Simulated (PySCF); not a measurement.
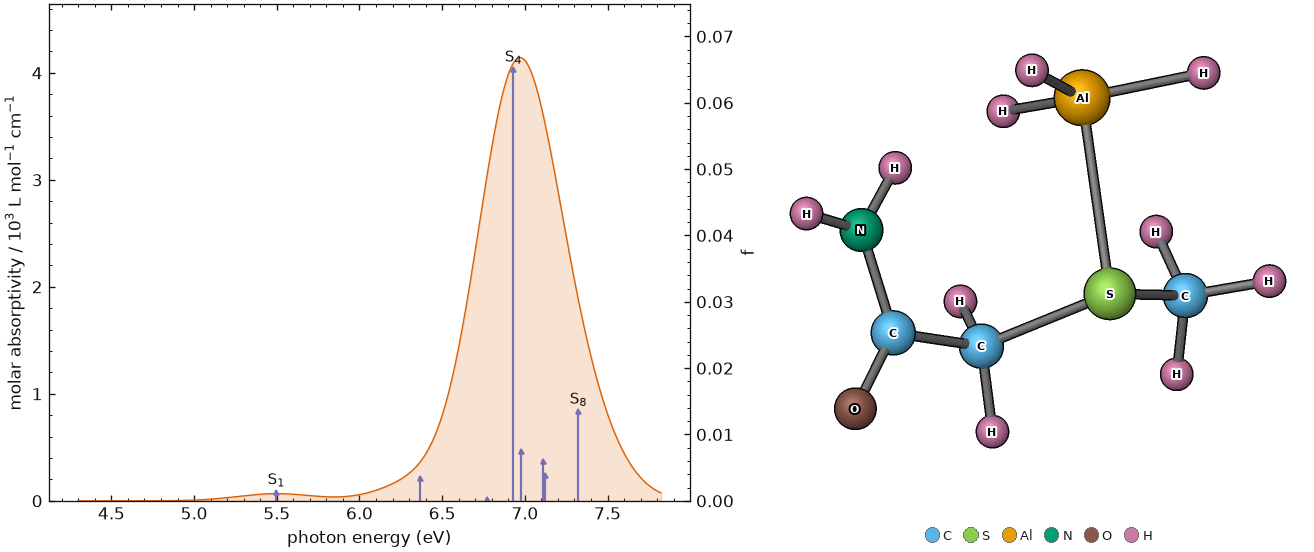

Computed absorption of C₃H₁₀AlNOS, SMILES C[S@@+]([AlH3-])CC(N)=O, singlet. Vertical TDDFT excitations, CAM-B3LYP/def2-SVPD, PySCF 2.14.0, at a GFN2-xTB geometry (no frequency check), gas phase. The lowest 8 singlet states are shown; each is broadened by a Gaussian of 1/e half-width 0.33 eV. Sticks give oscillator strengths (right axis).

### Does any vertical transition fall in the visible?

No singlet lies below 3.1 eV (beyond 400 nm), so at this level no vertical transition falls in the visible.

### Which of the computed transitions is the brightest, and what character does the calculation give it?

S4 at 6.93 eV (179 nm), f = 0.065, mixed, the largest part being HOMO → LUMO (34 %) (S5 lies within 0.06 eV, too close to order).

### Where is the lowest singlet, and is it bright?

S1 lies at 5.50 eV (226 nm) with f = 0.001, mixed, the largest part being HOMO−1 → LUMO (36 %); it is dark or nearly so.

Known limits of this run: the tight-binding geometry is rougher than a DFT one and adds to the error; one conformer of a flexible molecule; core orbitals are frozen in the response.

The TDDFT CAM-B3LYP/def2-SVPD run behind this (17 atoms in its input) needed 2.3 min of wall time on one thread of Intel Xeon at 2.5 GHz, with a peak memory of 1 GiB. The host was shared with other jobs.
